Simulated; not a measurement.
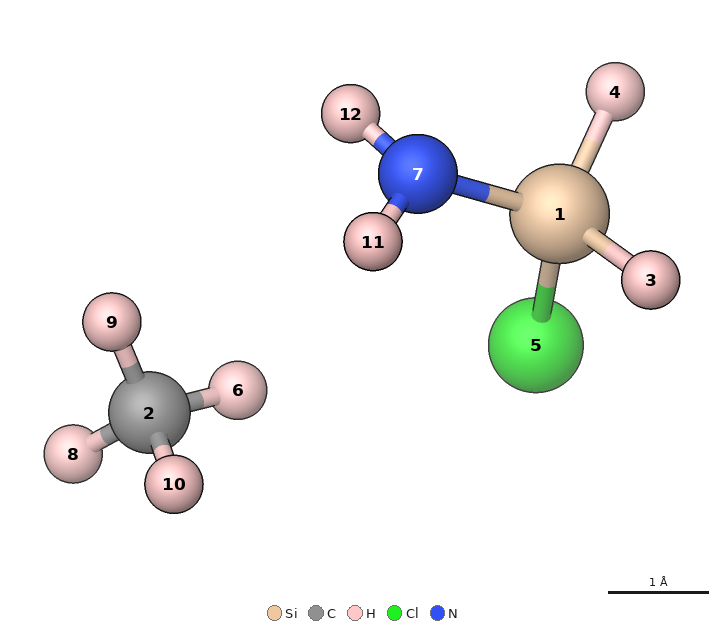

Orthographic view. Depth is shown by fading: the farther an atom, the more it takes the colour of the background. Computed geometry: PBE0-D4/def2-TZVP optimisation. No frequency run is at hand to confirm it as a minimum.

Write the connection table.

Si1: H3, H4, Cl5, N7
C2: H6, H8, H9, H10
Cl5: Si1
N7: Si1, H11, H12
(terminal hydrogens appear only as neighbours)

Time and hardware: the PBE0-D4/def2-TZVP run behind this (12 atoms in its input) took 2.8 min of wall time on 4 threads of Arm Neoverse V2. The host was shared, so the time is rough. The program was a development build.
